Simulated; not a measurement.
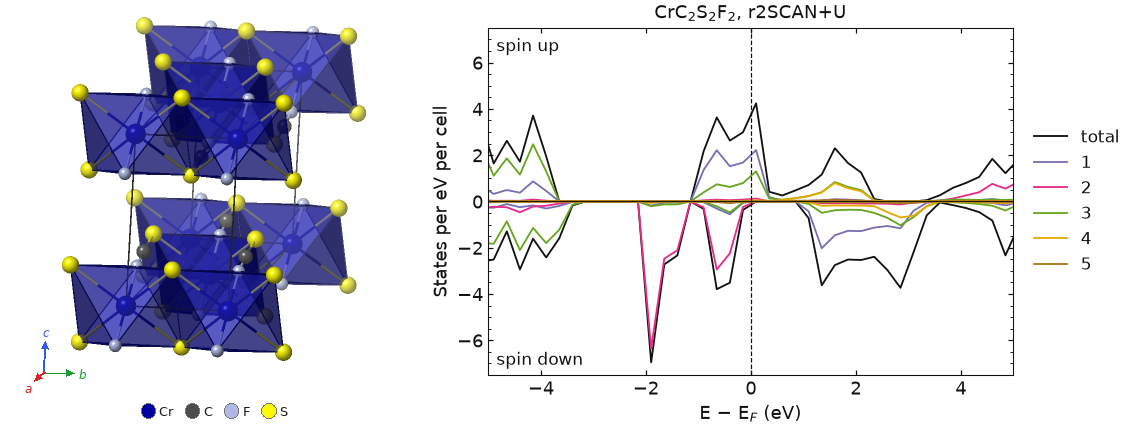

Density of states, beside the structure. Energies are counted from the Fermi level. The partial curves are projected on Löwdin-orthogonalised atomic shells. Spin-down states are drawn negative.

System: CrC2S2F2, space group C2/m, 7 atoms in the cell.

Method: DFT with r2SCAN, PAW plane waves, Ueff = 2.94 eV on Cr d, spin-polarised, 5×4×3 k mesh, Methfessel-Paxton smearing of 0.18 eV.

Question: Assign each number in the legend. The candidates: C 2p, C 2s, Cr 3d, S 3p, S 3s.

Answer: 1 is C 2p; 2 is Cr 3d; 3 is S 3p; 4 is C 2s; 5 is S 3s.

Question: What is the density of states at the Fermi level?

Answer: It is a half-metal: only one spin has states at the Fermi level. The density of states at the Fermi level isn't well fixed here: it changes fast, and within 0.3 eV it runs from 1.2 to 5 per eV and cell.

This magnetic state lies 76 meV an atom above the lowest one found. The structure was built from a prototype or by substitution, so it need not be a known phase. The atoms aren't at rest in this cell (largest force 9.5 eV/Å), so the relaxed material can differ.

Cost: the run behind this (7 atoms in its input) took 1.9 min of wall time on one thread (processor not recorded). The program was a development build.
